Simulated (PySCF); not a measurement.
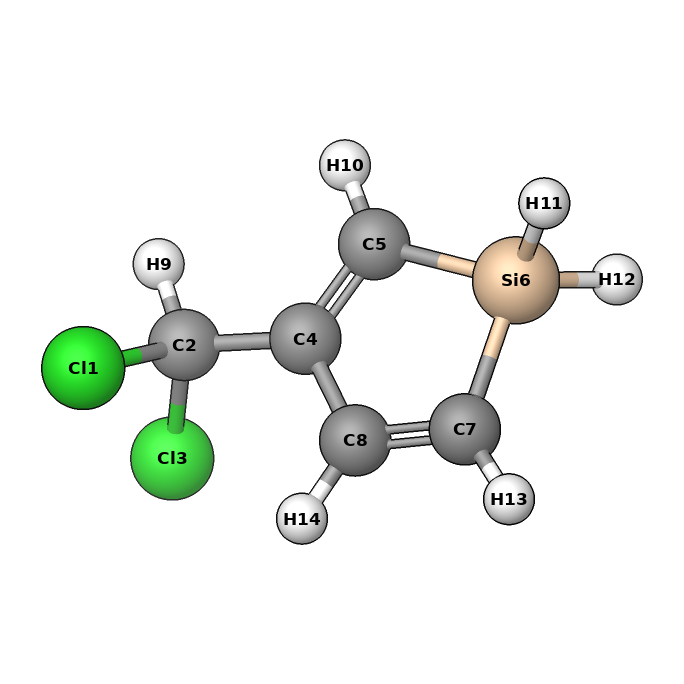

The computed structure is the end point of a PBE0-D3(BJ)/def2-SVP optimisation. No frequency run is at hand to confirm it as a minimum. Method: B3LYP/pcJ-1 indirect spin-spin coupling, non-relativistic, gas phase (PySCF 2.14.0). Isotopes: 13C, 1H, 29Si.

Give the spin–spin coupling constants of these pairs, with the number of bonds between them: C5/Si6, Si6/C7, Si6/H11, Si6/H12, C4/Si6, Si6/C8, Si6/H10, Si6/H13, C2/Si6, Si6/H14.

```json
{"pair": "C5, Si6", "bonds apart": "1", "J (Hz)": "−66.9"}
{"pair": "Si6, C7", "bonds apart": "1", "J (Hz)": "−66.9"}
{"pair": "Si6, H11", "bonds apart": "1", "J (Hz)": "−221.7"}
{"pair": "Si6, H12", "bonds apart": "1", "J (Hz)": "−221.1"}
{"pair": "C4, Si6", "bonds apart": "2", "J (Hz)": "−10.4"}
{"pair": "Si6, C8", "bonds apart": "2", "J (Hz)": "−5.9"}
{"pair": "Si6, H10", "bonds apart": "2", "J (Hz)": "−15.9"}
{"pair": "Si6, H13", "bonds apart": "2", "J (Hz)": "−18.0"}
{"pair": "C2, Si6", "bonds apart": "3", "J (Hz)": "−11.1"}
{"pair": "Si6, H14", "bonds apart": "3", "J (Hz)": "−18.7"}
```

Time and hardware: the B3LYP/pcJ-1 indirect spin-spin coupling run behind this (14 atoms in its input) took 2.8 min of wall time on one thread of Arm Neoverse N1, with a peak memory of 1.3 GiB. The host was shared with other jobs, which can slow a run.
